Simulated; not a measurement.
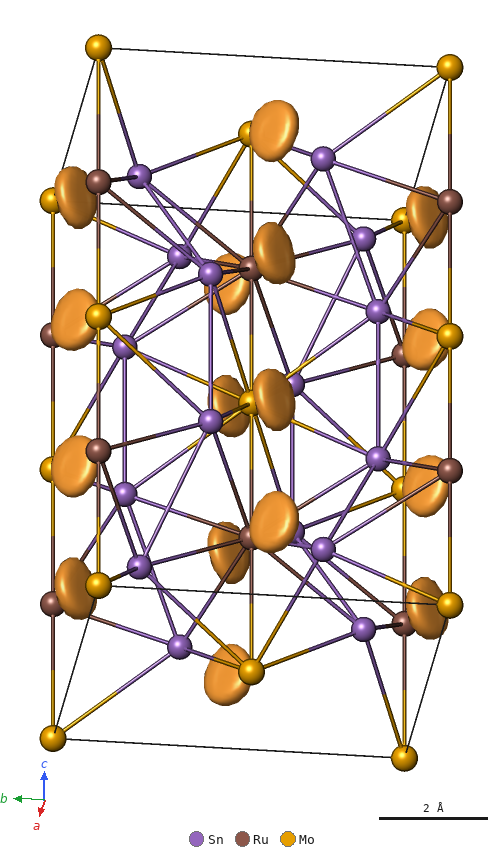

Figure. Sn4MoRu. Isosurface of the electron localisation function at 0.55 (orange), seen at an oblique angle. Core shells are left out. Sticks mark near contacts.

Space group I4/mcm; built by placing these elements on a known structure type; not relaxed (largest force 0.6 eV/Å); computed without spin polarisation.

All numbers below come from DFT, PAW plane waves, r2SCAN.

Core electrons are frozen (PAW), and the valence fields are smoothed inside the atomic spheres.

```
Sn Ru Mo
1.0
     6.61108    0.00000    0.00000
     0.00000    6.61108    0.00000
     0.00000    0.00000   11.14447
Sn Ru Mo
16 4 4
Direct
  0.16027 0.33973 0.86310
  0.66027 0.83973 0.36310
  0.16027 0.66027 0.36310
  0.66027 0.16027 0.86310
  0.33973 0.16027 0.36310
  0.83973 0.66027 0.86310
  0.83973 0.33973 0.36310
  0.33973 0.83973 0.86310
  0.66027 0.16027 0.13690
  0.16027 0.66027 0.63690
  0.16027 0.33973 0.13690
  0.66027 0.83973 0.63690
  0.33973 0.83973 0.13690
  0.83973 0.33973 0.63690
  0.33973 0.16027 0.63690
  0.83973 0.66027 0.13690
  0.00000 0.00000 0.75000
  0.50000 0.50000 0.25000
  0.00000 0.00000 0.25000
  0.50000 0.50000 0.75000
  0.00000 0.00000 0.50000
  0.50000 0.50000 0.00000
  0.00000 0.00000 0.00000
  0.50000 0.50000 0.50000
```

Q: Describe the localisation domains.

A: At this value the surface marks out eight regions between bonded Sn–Sn atoms, counted in one cell of 24 atoms. Regions shared between cells count once.

Values along the shortest contacts:
Sn–Ru (2.78 Å): the ELF is about 0.40 at the midpoint (no localised pair shows between them). Mo–Ru (2.79 Å): the ELF is about 0.35 at the midpoint; no localised pair shows between them.

Q: How much charge does the calculation move between the atoms?

A: Electrons move from Sn and Mo towards Ru. Bader charges: Sn +0.15, Ru −0.80 and Mo +0.18 e.

Q: Does the calculation make it a metal, or give it a gap?

A: It is metallic or semimetallic at this level of theory: no gap opens.

Cost: the run behind this (12 atoms in its input) took 4 min of wall time on one thread (processor not recorded). The program was a development build.
